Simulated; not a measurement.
**Nudged elastic band of C2H11SbSi2 (part 2 of 2)**

Continued. System: C2H11SbSi2. Method: RHF/def2-SVP. One setting was made poor on purpose. It belongs to a series of runs on one base structure; here: band between the two ends.

Geometry of the input (Å):
```
C  -0.8145  -1.4520  -0.5786
C  0.4679  -0.6496  -0.2979
Sb 2.0121  -1.1358  -1.7975
Si 0.1678  1.2225  -0.1835
Si -1.2403  1.7914  1.6430
H  -1.2664  -1.1745  -1.5345
H  -1.5687  -1.2845  0.1953
H  -0.6242  -2.5273  -0.6064
H  0.8937  -0.9677  0.6564
H  3.3153  -0.5061  -0.9012
H  2.2599  -2.7227  -1.2250
H  1.4636  1.9326  -0.0187
H  -0.4540  1.7083  -1.4446
H  -0.6499  1.2954  2.9131
H  -1.3994  3.2645  1.7370
H  -2.5859  1.1831  1.4875
```

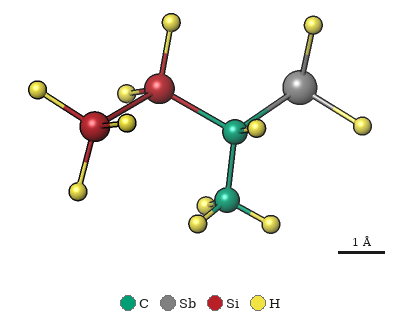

**Figure 1.** The input geometry (ball-and-stick view, seen at a tilt). Sticks mark near contacts.

```
Total energy: -24462.53714461 eV, -898.9816587611 hartree
Atom 0 at    -0.840462    -1.440212    -0.631108 Å, force    -0.065181    -0.025144    -0.005182 eV/Å
Atom 1 at     0.453161    -0.637560    -0.338978 Å, force     0.053486     0.003289    -0.008299 eV/Å
Atom 2 at     2.010920    -1.062712    -1.842018 Å, force     0.000182    -0.000497    -0.013933 eV/Å
Atom 3 at     0.157215     1.227909    -0.158444 Å, force    -0.001206     0.006699     0.023431 eV/Å
Atom 4 at    -1.194970     1.734383     1.728178 Å, force    -0.005716    -0.021218    -0.007185 eV/Å
Atom 5 at    -0.791100    -2.029498    -1.549235 Å, force     0.030180     0.001118    -0.012210 eV/Å
Atom 6 at    -1.720820    -0.801477    -0.737038 Å, force     0.008300     0.015173     0.009662 eV/Å
Atom 7 at    -1.054102    -2.141805     0.176183 Å, force     0.010459     0.004601     0.013671 eV/Å
Atom 8 at     0.893962    -0.978896     0.599130 Å, force    -0.011341     0.006576     0.005761 eV/Å
Atom 9 at     3.303768    -0.448206    -0.920576 Å, force     0.008431    -0.003669    -0.002914 eV/Å
Atom 10 at     2.278831    -2.663180    -1.319086 Å, force    -0.020207     0.004331     0.007075 eV/Å
Atom 11 at     1.455661     1.938954    -0.013730 Å, force    -0.013486     0.000579     0.005698 eV/Å
Atom 12 at    -0.510100     1.750934    -1.379981 Å, force    -0.001087    -0.002833    -0.009450 eV/Å
Atom 13 at    -0.541174     1.248426     2.970832 Å, force     0.001657     0.002339    -0.006308 eV/Å
Atom 14 at    -1.399390     3.200269     1.843204 Å, force     0.000537     0.001030    -0.001299 eV/Å
Atom 15 at    -2.524201     1.080171     1.617065 Å, force     0.004991     0.007625     0.001481 eV/Å
Dipole moment:    -0.063415    -0.141035     0.040616 e Å
this run last wrote the band of iteration 5 to [file]
```

## The last band as extended XYZ (Å, eV, eV/Å)
```
16
Properties=species:S:1:pos:R:3:forces:R:3 image=0 energy=-24462.66930
C    -0.8145   -1.4520   -0.5786   -0.0113   0.0038  -0.0039
C     0.4679   -0.6496   -0.2979    0.0070   0.0032  -0.0107
Sb    2.0121   -1.1358   -1.7975    0.0044  -0.0076  -0.0089
Si    0.1678    1.2225   -0.1835    0.0001  -0.0004   0.0044
Si   -1.2403    1.7914    1.6430   -0.0019   0.0001  -0.0013
H    -1.2664   -1.1745   -1.5345    0.0073  -0.0041   0.0093
H    -1.5687   -1.2845    0.1953    0.0026  -0.0015  -0.0066
H    -0.6242   -2.5273   -0.6064    0.0072  -0.0015   0.0029
H     0.8937   -0.9677    0.6564    0.0003  -0.0040   0.0114
H     3.3153   -0.5061   -0.9012   -0.0060  -0.0068  -0.0026
H     2.2599   -2.7227   -1.2250   -0.0059   0.0133   0.0023
H     1.4636    1.9326   -0.0187   -0.0045   0.0027   0.0048
H    -0.4540    1.7083   -1.4446   -0.0006   0.0023   0.0019
H    -0.6499    1.2954    2.9131   -0.0007   0.0023  -0.0020
H    -1.3994    3.2645    1.7370    0.0061  -0.0037  -0.0018
H    -2.5859    1.1831    1.4875   -0.0041   0.0020   0.0007
16
Properties=species:S:1:pos:R:3:forces:R:3 image=1 energy=-24462.63766
C    -0.8176   -1.4495   -0.5958    0.0161   0.0046  -0.0178
C     0.4611   -0.6397   -0.3031    0.0083   0.0217  -0.0068
Sb    2.0037   -1.1216   -1.8024    0.0260  -0.0101  -0.0266
Si    0.1595    1.2323   -0.1827   -0.0129  -0.0011   0.0022
Si   -1.2250    1.7723    1.6721    0.0034  -0.0026  -0.0062
H    -1.0719   -1.4455   -1.6580   -0.0288   0.0526  -0.0120
H    -1.6879   -1.0553   -0.0662   -0.0145  -0.0223   0.0685
H    -0.7054   -2.4914   -0.2934    0.0307  -0.0422  -0.0251
H     0.8782   -0.9476    0.6589   -0.0126   0.0004  -0.0086
H     3.3210   -0.5036   -0.9207   -0.0028  -0.0003   0.0273
H     2.2610   -2.7143   -1.2548   -0.0130  -0.0077   0.0201
H     1.4544    1.9452   -0.0252    0.0014   0.0021  -0.0037
H    -0.4805    1.7311   -1.4293   -0.0030  -0.0055  -0.0027
H    -0.6125    1.2660    2.9276    0.0028   0.0019  -0.0067
H    -1.3923    3.2427    1.7865    0.0032   0.0029  -0.0036
H    -2.5687    1.1563    1.5310   -0.0043   0.0058   0.0015
16
Properties=species:S:1:pos:R:3:forces:R:3 image=2 energy=-24462.56962
C    -0.8310   -1.4494   -0.6021    0.0395   0.0157  -0.0521
C     0.4561   -0.6382   -0.3177    0.0462   0.0208   0.0050
Sb    1.9994   -1.0916   -1.8264    0.0215  -0.0150   0.0001
Si    0.1646    1.2319   -0.1696   -0.0163  -0.0056  -0.0131
Si   -1.2151    1.7560    1.6924    0.0048  -0.0134  -0.0006
H    -0.9177   -1.7528   -1.6476   -0.0164   0.0444  -0.0330
H    -1.7404   -0.8892   -0.3774   -0.0445   0.0022   0.0821
H    -0.8588   -2.3594   -0.0045    0.0189  -0.0736   0.0086
H     0.8900   -0.9548    0.6338   -0.0305   0.0113  -0.0182
H     3.3112   -0.4723   -0.9356   -0.0009  -0.0082   0.0121
H     2.2715   -2.6885   -1.2966   -0.0171  -0.0035   0.0161
H     1.4653    1.9322   -0.0055    0.0020   0.0152  -0.0025
H    -0.4750    1.7506   -1.4088   -0.0025  -0.0053   0.0067
H    -0.5962    1.2487    2.9446    0.0036   0.0028  -0.0099
H    -1.3930    3.2244    1.8144    0.0018   0.0066  -0.0048
H    -2.5539    1.1298    1.5511   -0.0102   0.0054   0.0034
16
Properties=species:S:1:pos:R:3:forces:R:3 image=3 energy=-24462.53714
C    -0.8405   -1.4402   -0.6311   -0.0652  -0.0251  -0.0052
C     0.4532   -0.6376   -0.3390    0.0535   0.0033  -0.0083
Sb    2.0109   -1.0627   -1.8420    0.0002  -0.0005  -0.0139
Si    0.1572    1.2279   -0.1584   -0.0012   0.0067   0.0234
Si   -1.1950    1.7344    1.7282   -0.0057  -0.0212  -0.0072
H    -0.7911   -2.0295   -1.5492    0.0302   0.0011  -0.0122
H    -1.7208   -0.8015   -0.7370    0.0083   0.0152   0.0097
H    -1.0541   -2.1418    0.1762    0.0105   0.0046   0.0137
H     0.8940   -0.9789    0.5991   -0.0113   0.0066   0.0058
H     3.3038   -0.4482   -0.9206    0.0084  -0.0037  -0.0029
H     2.2788   -2.6632   -1.3191   -0.0202   0.0043   0.0071
H     1.4557    1.9390   -0.0137   -0.0135   0.0006   0.0057
H    -0.5101    1.7509   -1.3800   -0.0011  -0.0028  -0.0095
H    -0.5412    1.2484    2.9708    0.0017   0.0023  -0.0063
H    -1.3994    3.2003    1.8432    0.0005   0.0010  -0.0013
H    -2.5242    1.0802    1.6171    0.0050   0.0076   0.0015
16
Properties=species:S:1:pos:R:3:forces:R:3 image=4 energy=-24462.57183
C    -0.8315   -1.4414   -0.5965    0.0237   0.0483  -0.0354
C     0.4699   -0.6471   -0.3277    0.0324   0.0257  -0.0023
Sb    1.9822   -1.0565   -1.8824   -0.0066  -0.0005  -0.0125
Si    0.1772    1.2185   -0.1340   -0.0145  -0.0186   0.0111
Si   -1.2231    1.7375    1.7112    0.0016  -0.0191   0.0049
H    -0.6955   -2.2687   -1.2950    0.0258  -0.0797   0.0370
H    -1.6223   -0.8170   -1.0171    0.0031   0.0232  -0.0499
H    -1.2197   -1.8717    0.3264   -0.0437   0.0153   0.0651
H     0.9385   -1.0039    0.5919   -0.0195  -0.0082  -0.0241
H     3.2963   -0.4347   -0.9965    0.0076   0.0007  -0.0113
H     2.2652   -2.6532   -1.3564   -0.0078   0.0044  -0.0070
H     1.4745    1.9218    0.0437    0.0029   0.0047   0.0113
H    -0.4551    1.7449   -1.3741    0.0057   0.0012   0.0109
H    -0.6182    1.2314    2.9703   -0.0028   0.0005   0.0005
H    -1.4013    3.2065    1.8290    0.0001   0.0018  -0.0017
H    -2.5599    1.1112    1.5516   -0.0080   0.0000   0.0034
16
Properties=species:S:1:pos:R:3:forces:R:3 image=5 energy=-24462.63896
C    -0.8171   -1.4397   -0.5880   -0.0116   0.0203  -0.0277
C     0.4776   -0.6467   -0.3203    0.0112   0.0161  -0.0137
Sb    1.9736   -1.0663   -1.8884   -0.0210   0.0052  -0.0259
Si    0.1747    1.2186   -0.1319   -0.0022  -0.0072   0.0192
Si   -1.2341    1.7407    1.7069   -0.0005  -0.0108  -0.0033
H    -0.6255   -2.4399   -0.9813    0.0218  -0.0499   0.0576
H    -1.4654   -0.9357   -1.3086    0.0297  -0.0040  -0.0460
H    -1.3948   -1.5688    0.3292   -0.0312   0.0388   0.0345
H     0.9440   -1.0055    0.5998   -0.0077  -0.0068  -0.0102
H     3.3004   -0.4512   -1.0188    0.0089   0.0082   0.0023
H     2.2473   -2.6625   -1.3586    0.0036  -0.0067  -0.0072
H     1.4675    1.9303    0.0480   -0.0001  -0.0059   0.0109
H    -0.4546    1.7384   -1.3758    0.0021   0.0051   0.0020
H    -0.6414    1.2252    2.9678   -0.0030  -0.0007   0.0040
H    -1.3981    3.2114    1.8266    0.0015  -0.0023   0.0009
H    -2.5768    1.1293    1.5379   -0.0014   0.0005   0.0026
16
Properties=species:S:1:pos:R:3:forces:R:3 image=6 energy=-24462.66964
C    -0.8110   -1.4446   -0.5968    0.0110   0.0044   0.0020
C     0.4705   -0.6371   -0.3242   -0.0106  -0.0022   0.0039
Sb    1.9801   -1.0740   -1.8733   -0.0039   0.0025  -0.0020
Si    0.1570    1.2278   -0.1500    0.0064   0.0000   0.0057
Si   -1.2264    1.7410    1.7115   -0.0067   0.0013  -0.0025
H    -0.6100   -2.5171   -0.6471   -0.0040  -0.0046  -0.0016
H    -1.2815   -1.1539   -1.5391    0.0007  -0.0015  -0.0049
H    -1.5535   -1.2983    0.1923    0.0026  -0.0002   0.0049
H     0.9208   -0.9775    0.6114   -0.0005   0.0029  -0.0013
H     3.3034   -0.4710   -0.9893    0.0020   0.0023   0.0011
H     2.2390   -2.6744   -1.3490    0.0018  -0.0070  -0.0016
H     1.4487    1.9440    0.0200    0.0007  -0.0009  -0.0008
H    -0.4853    1.7469   -1.3873   -0.0029   0.0023   0.0001
H    -0.6263    1.2012    2.9588    0.0012  -0.0015  -0.0036
H    -1.3674    3.2121    1.8523    0.0000   0.0010   0.0015
H    -2.5807    1.1524    1.5542    0.0024   0.0011  -0.0010
```

## Results in brief

- outcome: converged
- highest image above the start: 0.132 eV
- highest image above the end: 0.133 eV
- hardware: 2 threads of Arm Neoverse V2, 24 GiB of memory available, shared host
- wall time: 1.7 min (CPU time 3.3 min)
- peak memory: 0.44 GiB

A deliberately poor setting: loose force. Whether the highest image is a saddle point, and of what order, was not checked.
